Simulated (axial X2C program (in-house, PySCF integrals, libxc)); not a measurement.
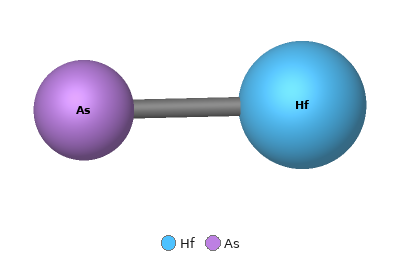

The molecule at the reference distance of 2.318 Å.

# Relativistic diatomic calculation for HfAs⁻

HfAs⁻, single determinant with M_S = 0 and |Λ| = 0. Level asked for: BLYP, spin-free X2C-1e, Hf dyall-av3z, As dyall-av3z (cores contracted) (axial X2C program (in-house, PySCF integrals, libxc)).

The input:
```
{"zs": [72, 33], "q": -1, "bas": ["dyall-av3z", "dyall-av3z"], "levels": ["PBE0", "HF", "BLYP", "r2SCAN0"], "cc": false, "r0": 2.73, "npts": 10, "nst": 2, "ntry": 6}
```

The line is the task of a batch: nuclear charges, charge, bases, the levels to run, a first guess of the distance and further settings. This report covers BLYP without spin-orbit coupling. The log is that of the reference distance 2.318 Å.

Launched within a batch (the task file carries these settings):
```bash
python <driver script> task.json out
```

The program's output:
```
spin-free X2C-1e  BLYP
basis functions 265  fitting functions 1514  grid points 5800
iter        total energy     max residual
   1     -17340.778315990     3.18e-01
   2     -17340.783842122     3.16e-02
   3     -17340.789358263     5.60e-02
   4     -17340.791506206     4.68e-02
   5     -17340.791948301     2.68e-02
   6     -17340.792242036     2.10e-03
   7     -17340.792252339     3.37e-04
   8     -17340.792254469     6.98e-04
   9     -17340.792255104     8.67e-05
  10     -17340.792255238     1.03e-04
  11     -17340.792255264     1.93e-05
  12     -17340.792255272     1.52e-05
converged
one-electron -24946.69056530  Coulomb 7462.01414972  exact exchange 0.00000000  xc functional -398.53389540  nuclear repulsion 542.41805571
```

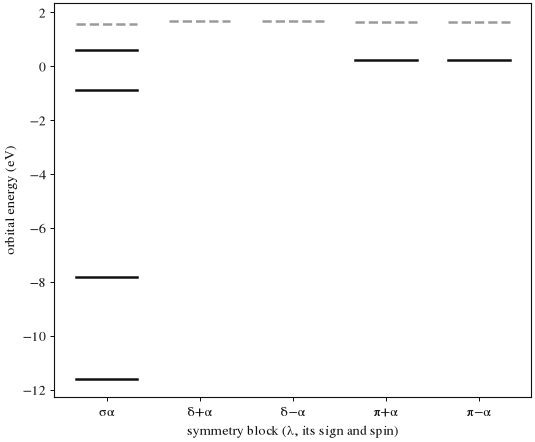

Orbital energies near the frontier at 2.32 Å, filled (solid) and empty (dashed); a label such as π−α means λ = −1 and α spin, and the β levels equal the α ones. The highest filled orbital (σα; 41 % Hf d, 27 % As p) lies at 0.62 eV, the lowest empty one (σα; 79 % Hf p, 13 % Hf s) at 1.57 eV. A filled level above zero is held only by the finite basis .

What the run reported:

- outcome: not converged in a step after the SCF shown
- hardware: 1 thread of Arm Neoverse N1, 16 GiB of memory available, shared host
- wall time: 8.6 s
- peak memory: 0.68 GiB

Diagnosis:

The SCF whose log is shown converged, but a later step did not. The run therefore gave no full result.
